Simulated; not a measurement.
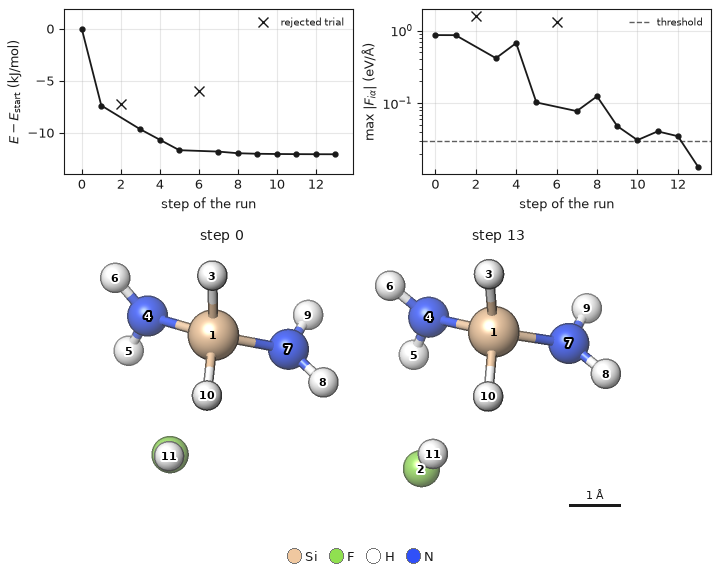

First and last geometry of a relaxation of SiN2H7F, with the history of the run. The picture is a ball-and-stick view, seen from a free direction.

The run was meant to prepare an end point of a later path (reaction) calculation, from a guessed geometry; whether the relaxed structure still is that end point isn't judged here.

Computed with an electronic-structure code, RKS PBE0/6-31G*. Set-up: no spin polarisation; force threshold 0.03 eV/Å; at most 50 steps.

> Read the history and describe the run.

It converged. The atom that moves furthest after the best rigid fit is F2 (0.56 Å). Largest moves by element: F 0.56 Å, H 0.25 Å, N 0.14 Å, Si 0.11 Å. Some distances before and after: Si1–H10 1.478 → 1.510 Å, Si1–H3 1.499 → 1.494 Å, F2–H11 0.931 → 0.935 Å. Bond angles that change, for instance: N4–Si1–H10 118.3° → 115.4°, H3–Si1–N4 101.7° → 104.2°, N4–Si1–N7 112.8° → 110.4°. After 11 accepted moves (13 points after the start) the energy has fallen by 12.1 kJ/mol. The largest force component goes from 0.86 to 0.013 eV/Å. The line search rejected the trial steps at points 2, 6 of the run, counted from 0. Cost: 48 s on 1 thread of Arm Neoverse V2 (shared host), peak memory 0.15 GiB.

```
step  E − E(0), kJ/mol  largest force component, eV/Å      note
   0              0.00                         0.8648          
   1             -7.37                         0.8630          
   2             -7.25                         1.5685  rejected
   3             -9.66                         0.4166          
   4            -10.66                         0.6718          
   5            -11.67                         0.1026          
   6             -6.01                         1.3263  rejected
   7            -11.80                         0.0780          
   8            -11.96                         0.1246          
   9            -12.01                         0.0486          
  10            -12.03                         0.0312          
  11            -12.05                         0.0411          
  12            -12.05                         0.0353          
  13            -12.06                         0.0134
```
